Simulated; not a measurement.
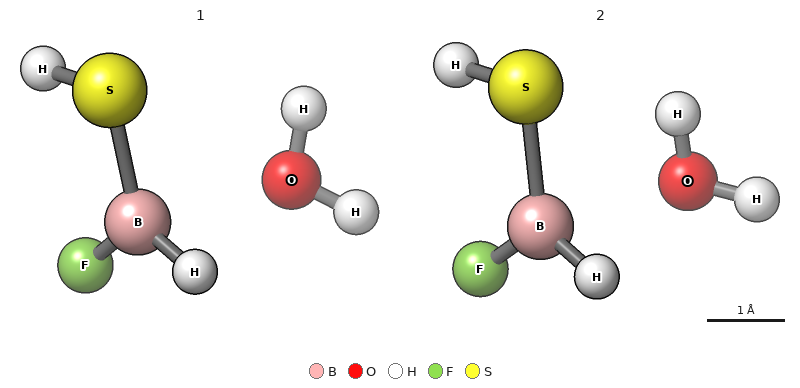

Two geometries of BH$_{4}$SOF, drawn at one scale. One is the start of a relaxation, the other its converged end. The picture is a ball-and-stick view, seen from a free direction.

These are results of an electronic-structure code, RHF/def2-SVP, not measurements. Settings: no spin polarisation; force threshold 0.03 eV/Å; at most 50 steps.

Which of the two is the end point?

Answer. Structure 1 is the relaxed one. The run was meant to prepare an end point of a later path (reaction) calculation, from a guessed geometry; whether the relaxed structure still is that end point isn't judged here. The energy falls by 0.075 eV in 6 accepted moves (7 points after the start). The largest force component goes from 1.3 to 0.026 eV/Å. The line search rejected the trial step at point 2 of the run, counted from 0. The atom that moves furthest after the best rigid fit is an H atom (0.42 Å). By element the largest moves are H 0.42 Å, S 0.25 Å, F 0.09 Å, B 0.07 Å, O 0.07 Å. Near-neighbour distances that change, for instance: B–S 1.866 → 1.822 Å, H–O 0.970 → 0.946 Å. The run took 5.8 s on 2 threads of Arm Neoverse V2, on a shared host, peak memory 0.14 GiB.

Limits of the set-up: the start holds two separate molecules, 2.6 Å apart at their closest, whose relative position is a soft coordinate and is computed without a dispersion correction; Hartree-Fock leaves out electron correlation.
